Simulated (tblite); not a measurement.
**Molecular dynamics of BN2H5 (part 1 of 2)**

The run: molecular dynamics of BN2H5. Method and program: GFN2-xTB Langevin dynamics, gas phase (tblite 0.8.0).

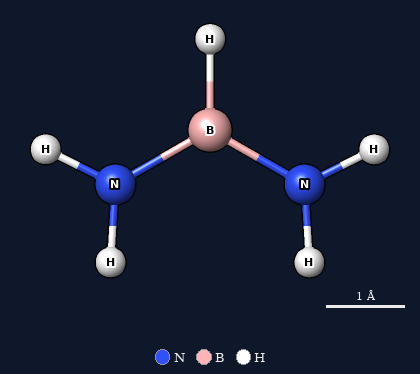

*The structure as given in the input (ball-and-stick view, seen at a tilt).*

Input file
```
{"job": {"kind": "md", "xc": "GFN2-xTB", "basis": "xTB", "temperature": 200, "steps": 2000, "every": 50}, "charge": 0, "multiplicity": 1}
N     -1.218370    -0.082012    -0.128587
B      0.082030    -0.437428     0.254364
N      1.164334     0.394914    -0.061881
H     -2.026832    -0.638666     0.076176
H     -1.436504     0.761121    -0.629850
H      0.263182    -1.434744     0.842738
H      2.113151     0.186298     0.186567
H      1.068066     1.259929    -0.564092
```

The first line tells a small driver script what to run in tblite; the rest is the geometry in Å.

Machine: 1 CPU thread, shared host.

Run as:
```bash
OMP_NUM_THREADS=1 python <driver script> task.json out
```

Log
```
t/fs     T/K      E/eV
    0.0   156.0   -263.09392
   25.0    94.1   -262.92930
   50.0   138.0   -262.96487
   75.0   223.4   -263.02646
  100.0   166.5   -262.90682
  125.0   125.7   -262.88040
  150.0   173.8   -262.95741
  175.0   164.6   -262.97381
  200.0   110.8   -262.94169
  225.0   182.5   -262.97583
  250.0   249.3   -263.03237
  275.0   138.9   -262.98171
  300.0    65.3   -262.92265
  325.0   164.2   -263.00837
  350.0   145.8   -262.99547
  375.0   105.9   -262.95177
  400.0   192.0   -263.00307
  425.0   226.6   -262.96596
  450.0   244.6   -262.98471
  475.0   151.4   -262.88590
  500.0   210.2   -262.96542
  525.0   238.8   -263.00299
  550.0   221.1   -262.91952
  575.0   176.4   -262.94895
  600.0   113.6   -262.86509
  625.0   134.0   -262.95253
  650.0   163.1   -263.02190
  675.0   160.8   -262.95033
  700.0   205.3   -262.96586
  725.0   179.0   -262.88107
  750.0   218.2   -262.92518
  775.0   221.6   -262.84650
  800.0   201.3   -262.85553
  825.0   285.7   -262.90886
  850.0   329.0   -262.97457
  875.0   255.0   -262.95100
  900.0   243.4   -262.96090
  925.0   231.2   -262.92857
  950.0   180.1   -262.91036
  975.0   290.4   -262.92381
 1000.0   203.9   -262.80201
```

Trajectory as extended XYZ (Å, eV, eV/Å), 41 frames, from step=0 to step=40
```
8
Properties=species:S:1:pos:R:3:forces:R:3 step=0 time_fs=0.0 energy=-263.09392 temperature=156.0
N    -1.2184   -0.0820   -0.1286    0.0014   0.0062   0.0012
B     0.0820   -0.4374    0.2544   -0.0045  -0.0035   0.0069
N     1.1643    0.3949   -0.0619   -0.0056  -0.0073   0.0008
H    -2.0268   -0.6387    0.0762   -0.0011  -0.0004  -0.0018
H    -1.4365    0.7611   -0.6298    0.0003   0.0029  -0.0045
H     0.2632   -1.4347    0.8427    0.0080  -0.0047   0.0005
H     2.1132    0.1863    0.1866   -0.0005   0.0046  -0.0023
H     1.0681    1.2599   -0.5641    0.0019   0.0022  -0.0009
8
Properties=species:S:1:pos:R:3:forces:R:3 step=1 time_fs=25.0 energy=-262.92930 temperature=94.1
N    -1.2318   -0.1011   -0.1392    0.6679   0.7368  -0.4215
B     0.0569   -0.4915    0.2660    0.2747   0.8465   0.0455
N     1.1360    0.3788   -0.0495   -0.1338   0.1674  -0.6107
H    -2.0764   -0.4975    0.1934   -0.4637  -0.2207   0.0953
H    -1.3468    0.7848   -0.6335   -0.1460  -0.5776   0.2667
H     0.2128   -1.4052    0.9558    0.0752  -0.4001   0.0810
H     2.1305    0.1261    0.1035   -1.3033   0.6690  -0.4389
H     0.8938    1.1885   -0.6757    1.0289  -1.2212   0.9826
8
Properties=species:S:1:pos:R:3:forces:R:3 step=2 time_fs=50.0 energy=-262.96487 temperature=138.0
N    -1.2330   -0.0975   -0.1400   -0.7222  -1.0654   1.1475
B     0.0529   -0.4775    0.2979    0.1235   0.2019  -0.3311
N     1.1698    0.2673   -0.1349   -1.8680  -1.2730   0.5223
H    -2.0896   -0.4928    0.2807    0.9326   0.2856  -0.5131
H    -1.4257    0.7616   -0.5904   -0.0285   0.6243  -0.4187
H     0.2407   -1.4330    0.9424   -0.1575  -0.0712   0.0756
H     2.0648    0.1029    0.1856    1.7945  -0.3232   0.5282
H     1.0465    1.0943   -0.6203   -0.0745   1.6210  -1.0105
8
Properties=species:S:1:pos:R:3:forces:R:3 step=3 time_fs=75.0 energy=-263.02646 temperature=223.4
N    -1.2775   -0.0918   -0.0951   -0.7796  -0.0116  -0.3133
B     0.0131   -0.4966    0.2288    0.2313   0.0002   0.1821
N     1.1662    0.1829   -0.1733   -0.3587   1.0760  -0.8199
H    -2.0638   -0.6659    0.1715    0.1288   0.1775   0.0040
H    -1.5516    0.6001   -0.7762    0.2321   0.0294   0.1390
H     0.1127   -1.4113    0.9371    0.1391  -0.3296   0.1448
H     2.0778   -0.1959   -0.0568    0.3693  -0.0239   0.1193
H     1.1500    1.0380   -0.7527    0.0378  -0.9180   0.5439
8
Properties=species:S:1:pos:R:3:forces:R:3 step=4 time_fs=100.0 energy=-262.90682 temperature=166.5
N    -1.2724   -0.1153   -0.0478    0.6069   1.7358  -1.3900
B     0.0149   -0.5779    0.1591    0.3544  -0.0598   0.3325
N     1.1496    0.1236   -0.2576    2.3444  -0.4654   0.2924
H    -2.1242   -0.4822    0.2350   -1.2063  -0.9507   0.6253
H    -1.4331    0.7005   -0.6357    0.1196  -0.1937   0.2361
H     0.1334   -1.5348    0.7823    0.2110  -0.5907   0.3836
H     2.1507   -0.1684   -0.0060   -2.2246   0.4622  -0.5241
H     1.1764    0.9259   -0.8621   -0.2054   0.0622   0.0443
8
Properties=species:S:1:pos:R:3:forces:R:3 step=5 time_fs=125.0 energy=-262.88040 temperature=125.7
N    -1.2212   -0.1067   -0.0280   -1.3714  -0.3712   0.5884
B     0.0704   -0.6436    0.1479   -1.3053   0.1175  -0.5005
N     1.1411    0.0835   -0.3215   -1.3916   1.7522  -0.3780
H    -2.0793   -0.5979    0.3062    1.2161   0.6865  -0.5190
H    -1.4394    0.8193   -0.3865    0.2263  -0.4279   0.2045
H     0.1518   -1.7405    0.4692    0.2222  -0.5590   0.3734
H     2.0626   -0.1208   -0.2236    2.8590  -1.1832   0.3801
H     1.0890    1.0727   -0.5173   -0.4553  -0.0149  -0.1489
8
Properties=species:S:1:pos:R:3:forces:R:3 step=6 time_fs=150.0 energy=-262.95741 temperature=173.8
N    -1.2199   -0.0906    0.0122    2.1514  -0.4746  -0.1586
B     0.0994   -0.6917   -0.0008   -1.5207   0.5834   0.6842
N     1.1745    0.0707   -0.4033    1.2789   0.7588  -0.6589
H    -2.0528   -0.6020    0.0980   -0.8114  -0.5670   0.2014
H    -1.3453    0.7975   -0.4162   -0.1445   0.4588  -0.2419
H     0.3069   -1.6923    0.5432   -0.1327  -0.4547  -0.0897
H     2.1549   -0.1914   -0.4191   -0.4788  -0.2867   0.2237
H     1.1100    0.9919   -0.8109   -0.3421  -0.0181   0.0399
8
Properties=species:S:1:pos:R:3:forces:R:3 step=7 time_fs=175.0 energy=-262.97381 temperature=164.6
N    -1.2108   -0.1392   -0.0549    0.1204   0.1442   0.0156
B     0.1210   -0.6312   -0.0058   -1.3594   0.2862  -0.2173
N     1.2007    0.0740   -0.4925    1.8724  -0.5002  -0.1019
H    -1.9673   -0.6841    0.3460    0.2589   0.4366  -0.2930
H    -1.4910    0.7669   -0.4425    0.1997  -0.7517   0.3973
H     0.3119   -1.6983    0.3599    0.0009  -0.7069   0.4115
H     2.1318   -0.4034   -0.4810   -1.2620   1.0982  -0.1584
H     1.1847    1.0100   -0.8516    0.1692  -0.0064  -0.0537
8
Properties=species:S:1:pos:R:3:forces:R:3 step=8 time_fs=200.0 energy=-262.94169 temperature=110.8
N    -1.1670   -0.2230   -0.0731   -0.5084  -0.2248   0.5034
B     0.1549   -0.6921   -0.0480   -0.8416  -0.3388   0.3852
N     1.2159    0.0501   -0.5511   -1.3593  -0.4872   0.2568
H    -1.9565   -0.6131    0.4538    0.8085   0.2198  -0.5716
H    -1.3574    0.6858   -0.4242   -0.3223   0.5951  -0.2164
H     0.2648   -1.7288    0.4325    0.4595  -0.6781   0.1877
H     2.1284   -0.2733   -0.4720    1.4780  -0.1517  -0.0697
H     1.0469    0.9808   -0.8094    0.2856   1.0656  -0.4753
8
Properties=species:S:1:pos:R:3:forces:R:3 step=9 time_fs=225.0 energy=-262.97583 temperature=182.5
N    -1.1400   -0.2622   -0.0600    0.5705   0.8885  -0.4343
B     0.1793   -0.7037   -0.0670   -0.3682  -1.0176   0.4302
N     1.2095    0.0305   -0.6287    0.0578   0.2041  -0.2134
H    -1.9175   -0.7755    0.2384   -0.8095  -0.6500   0.4561
H    -1.3818    0.6488   -0.3898   -0.1842   0.3344  -0.1777
H     0.3553   -1.7574    0.3991    0.2725  -0.2345   0.1307
H     2.1437   -0.3505   -0.6931   -0.3220   0.5962  -0.2432
H     0.9349    0.8475   -1.1575    0.7831  -0.1212   0.0515
8
Properties=species:S:1:pos:R:3:forces:R:3 step=10 time_fs=250.0 energy=-263.03237 temperature=249.3
N    -1.1507   -0.3236   -0.0188    0.5378   0.5003  -0.3604
B     0.2096   -0.7279   -0.0594   -0.6714  -0.7347   0.3386
N     1.1992   -0.0094   -0.7178    0.7222  -0.1850  -0.0229
H    -1.8626   -0.7963    0.5009   -0.0133  -0.1116   0.0263
H    -1.4936    0.5268   -0.4665    0.2559  -0.4845   0.2918
H     0.5503   -1.7671    0.4256   -0.3200   0.4012  -0.0302
H     2.1569   -0.3714   -0.7347   -0.7562   0.6030  -0.1666
H     1.0364    0.8712   -1.1708    0.2450   0.0114  -0.0767
8
Properties=species:S:1:pos:R:3:forces:R:3 step=11 time_fs=275.0 energy=-262.98171 temperature=138.9
N    -1.1071   -0.3551    0.0273    0.2652  -1.7916   0.8366
B     0.2608   -0.8148   -0.0757   -1.2730   0.4940   0.4489
N     1.1582   -0.0012   -0.7632   -0.1136  -0.1147   0.0034
H    -1.8082   -0.9345    0.5240    0.8082   0.6464  -0.5835
H    -1.5432    0.4241   -0.4191    0.2119   0.2145  -0.2079
H     0.6460   -1.7904    0.4980   -0.3276   0.4416  -0.3089
H     2.1399   -0.1295   -0.7435    0.6190  -0.1926  -0.0528
H     0.8981    0.8390   -1.2325   -0.1903   0.3024  -0.1357
8
Properties=species:S:1:pos:R:3:forces:R:3 step=12 time_fs=300.0 energy=-262.92265 temperature=65.3
N    -1.1031   -0.4774    0.0725    1.8395   1.4180  -0.8717
B     0.3004   -0.8022    0.0098   -1.5045   0.0408  -0.4051
N     1.0981    0.0145   -0.8124    1.0373  -0.1538   0.3228
H    -1.8325   -1.0775    0.2903   -1.0221  -1.1976   0.6303
H    -1.4583    0.3190   -0.4593    0.3052  -0.3555   0.2936
H     0.6359   -1.8209    0.5216    0.1819   0.5276  -0.1849
H     2.1096   -0.0616   -0.8494   -0.2853  -0.2827   0.1404
H     0.8601    0.8966   -1.2274   -0.5519   0.0032   0.0746
8
Properties=species:S:1:pos:R:3:forces:R:3 step=13 time_fs=325.0 energy=-263.00837 temperature=164.2
N    -1.0866   -0.5428    0.0704   -0.3172   0.2535   0.0278
B     0.2907   -0.8250   -0.0706   -1.0533   0.3955   0.2843
N     1.0864    0.0586   -0.8195    0.2253  -0.6166   0.3186
H    -1.7266   -1.0429    0.6713    0.3138  -0.0178  -0.1735
H    -1.5347    0.2832   -0.3073    0.2249  -0.1987  -0.0130
H     0.6346   -1.7722    0.5375    0.4445   0.1495  -0.3329
H     2.0609   -0.1508   -0.8864    0.3002   0.1653  -0.2033
H     0.8116    0.8915   -1.3078   -0.1383  -0.1307   0.0922
8
Properties=species:S:1:pos:R:3:forces:R:3 step=14 time_fs=350.0 energy=-262.99547 temperature=145.8
N    -1.1449   -0.4883    0.0222   -0.7120  -1.3348   1.2847
B     0.2202   -0.8311   -0.1100   -0.1302   0.2948   0.3726
N     1.1037    0.0066   -0.8169   -0.5381  -0.2181   0.0143
H    -1.7999   -0.9840    0.6785    1.1861   0.5828  -1.0628
H    -1.6104    0.3080   -0.3494    0.0701   0.4522  -0.3577
H     0.6722   -1.7563    0.4737   -0.2249   0.1405  -0.1437
H     2.0818   -0.2006   -0.8684    0.0265   0.1578  -0.2280
H     0.7657    0.7571   -1.4006    0.3226  -0.0752   0.1207
8
Properties=species:S:1:pos:R:3:forces:R:3 step=15 time_fs=375.0 energy=-262.95177 temperature=105.9
N    -1.2154   -0.4447   -0.0340    1.6487   1.5675  -0.9117
B     0.1472   -0.8148   -0.0865    0.6359   0.0282  -0.8746
N     1.0789   -0.0714   -0.8780   -0.6665  -0.9947   1.0140
H    -1.9408   -1.0005    0.2872   -1.1604  -0.9261   0.6647
H    -1.5281    0.4209   -0.4871    0.1694  -0.7035   0.3487
H     0.6153   -1.8052    0.3432   -0.4705  -0.0061   0.2500
H     2.0488   -0.3201   -0.9697   -0.1882   0.1846   0.0282
H     0.8127    0.8007   -1.2495    0.0315   0.8501  -0.5194
8
Properties=species:S:1:pos:R:3:forces:R:3 step=16 time_fs=400.0 energy=-263.00307 temperature=192.0
N    -1.2282   -0.4084   -0.1853    0.0741  -0.4957   0.1945
B     0.0939   -0.8529   -0.2099    0.1024  -0.6060   0.0827
N     1.0702   -0.1558   -0.9182   -0.4872   0.8776  -0.3660
H    -1.9072   -1.0359    0.2067   -0.3429   0.3944  -0.1761
H    -1.5476    0.3302   -0.7767   -0.3536   0.1135   0.0458
H     0.3719   -1.8840    0.3171   -0.0123   0.4071  -0.0255
H     2.0222   -0.3753   -0.7650    0.7105   0.0712  -0.1865
H     0.8885    0.7381   -1.3905    0.3091  -0.7620   0.4311
8
Properties=species:S:1:pos:R:3:forces:R:3 step=17 time_fs=425.0 energy=-262.96596 temperature=226.6
N    -1.2669   -0.3772   -0.3692    0.3523  -1.1897   0.9968
B     0.0371   -0.9381   -0.2893   -0.1573   0.6873   0.1449
N     1.0430   -0.2279   -0.9785   -0.7518   0.1717  -0.0865
H    -1.9653   -0.6635    0.3151    0.1994   0.3998  -0.5832
H    -1.3922    0.5128   -0.7896   -0.3674   0.4131  -0.1626
H     0.2768   -1.8267    0.4483   -0.0489   0.0221  -0.3898
H     1.9145   -0.5841   -1.2732    0.7801  -0.4133   0.0171
H     0.7779    0.5637   -1.5479   -0.0064  -0.0909   0.0632
8
Properties=species:S:1:pos:R:3:forces:R:3 step=18 time_fs=450.0 energy=-262.98471 temperature=244.6
N    -1.3102   -0.3462   -0.3782    1.4425   0.8447  -0.9799
B    -0.0227   -0.9146   -0.3772   -0.2820   0.4800  -0.8824
N     0.9947   -0.3094   -1.1598    0.6009  -0.9389   0.2738
H    -2.0571   -0.7030    0.1271   -1.2506  -0.5374   0.8300
H    -1.5130    0.5115   -0.8758   -0.0195  -0.2246   0.1943
H     0.0969   -1.9372    0.1465    0.3644  -0.2161   0.3560
H     1.8999   -0.7513   -1.3153   -0.4969   0.0962   0.3000
H     0.8496    0.3676   -1.8744   -0.3588   0.4961  -0.0918
8
Properties=species:S:1:pos:R:3:forces:R:3 step=19 time_fs=475.0 energy=-262.88590 temperature=151.4
N    -1.3927   -0.2549   -0.3801   -0.4824  -0.6430  -0.0910
B    -0.1548   -0.9109   -0.5506    0.6468   0.2742   0.4364
N     0.9426   -0.4684   -1.3452   -0.1460   0.8077   0.2796
H    -2.1227   -0.7989    0.0999    0.5621   0.7052  -0.4206
H    -1.7817    0.4808   -0.9593    0.2499  -0.2385   0.1598
H     0.0757   -1.7824    0.1915   -0.1610  -0.4581  -0.0698
H     1.8989   -0.7801   -1.1853   -0.6593  -0.0171  -0.0428
H     0.9429    0.5106   -1.6217   -0.0101  -0.4305  -0.2517
8
Properties=species:S:1:pos:R:3:forces:R:3 step=20 time_fs=500.0 energy=-262.96542 temperature=210.2
N    -1.4198   -0.2224   -0.5173   -0.9926  -0.7795   1.1290
B    -0.2489   -0.9823   -0.5501   -0.1272   0.0613  -0.6911
N     0.8038   -0.4852   -1.3258   -0.3203   0.4319   0.0339
H    -2.2432   -0.4079    0.0624    0.6611  -0.0307  -0.4271
H    -1.4022    0.7139   -0.8204   -0.0312   0.9249  -0.3980
H    -0.1399   -2.0778   -0.1698   -0.1584  -0.0233   0.3795
H     1.6091   -1.0377   -1.3976    1.1165  -0.5132  -0.2806
H     0.8391    0.3478   -1.8923   -0.1479  -0.0714   0.2545
8
Properties=species:S:1:pos:R:3:forces:R:3 step=21 time_fs=525.0 energy=-263.00299 temperature=238.8
N    -1.4585   -0.1493   -0.5526    0.0662   0.6730  -0.4254
B    -0.3575   -1.0091   -0.5892    0.3432   0.1564   0.2176
N     0.7605   -0.5773   -1.3390   -0.0255  -0.9111   0.2140
H    -2.2267   -0.3213    0.0444   -0.6259  -0.1178   0.4431
H    -1.5258    0.7685   -0.9938    0.1853  -0.6072   0.1450
H    -0.3878   -1.9646    0.1140    0.1750   0.1627  -0.4313
H     1.5223   -1.1553   -1.6602   -0.1419   0.0259   0.2618
H     0.6347    0.2151   -1.9196    0.0235   0.6182  -0.4248
```

The tblite run behind this (8 atoms in its input) needed 12 s of wall time on one thread of Intel Xeon at 2.5 GHz, with a peak memory of 0.18 GiB. The machine was shared with other jobs.
